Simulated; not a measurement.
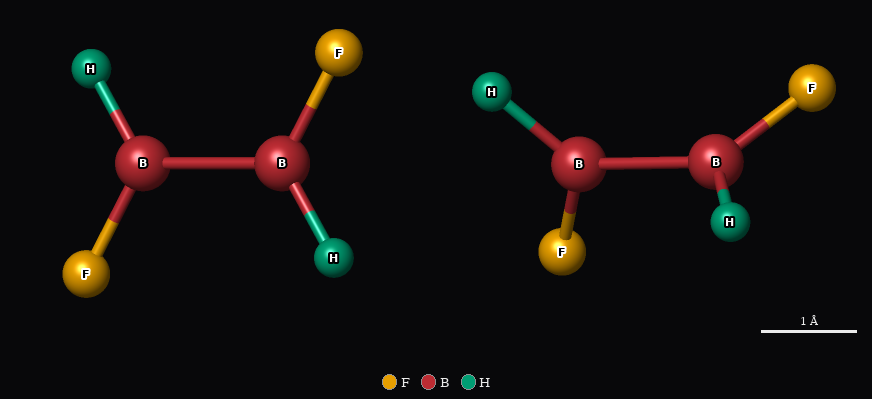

Two geometries of B2H2F2, drawn at one scale. One is the start of a relaxation, the other its converged end. A ball-and-stick model, seen at a tilt.

Method: RKS PBE0-D4/def2-TZVP. (force threshold 0.005 eV/Å; at most 150 steps)

Which of the two is the end point?

The right one is the relaxed one. The start comes from PBE-D4/def2-SVP. The energy falls by 2.12 kcal/mol in 17 accepted moves (19 points after the start). Largest force component: 0.5 eV/Å at the start, 0.00015 eV/Å at the end. The line search rejected the trial steps at points 4, 11 of the run, counted from 0. The largest moves after the best rigid fit, 0.81 Å, are those of F atoms. By element the largest moves are F 0.81 Å, H 0.79 Å, B 0.03 Å. Some distances before and after: B–B 1.746 → 1.713 Å, B–H 1.225 → 1.205 Å, B–F 1.334 → 1.326 Å. Among other motions, groups turn about B–B by about 85°. The run took 28 s on 2 threads of Arm Neoverse V2 (shared host).
